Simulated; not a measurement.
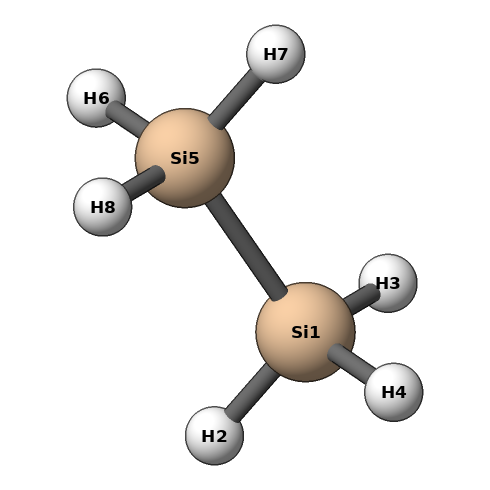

The questions are on Mulliken charges. The computed structure is the end point of a PBE0-D4/def2-TZVP optimisation. Level of theory: RKS PBE0-D4/def2-TZVP.

List the Mulliken charges.

| atom | value (e) |
| --- | --- |
| Si1 | 0.03 |
| H2 | −0.01 |
| H3 | −0.01 |
| H4 | −0.01 |
| Si5 | 0.03 |
| H6 | −0.01 |
| H7 | −0.01 |
| H8 | −0.01 |

Mulliken values depend strongly on the basis set and can even reverse the polarity of a bond.

Timing: the PBE0-D4/def2-TZVP relaxation behind this (8 atoms in its input) took 2.4 s of wall time on 4 threads of Arm Neoverse V2. The host was shared, and the program was a development build.
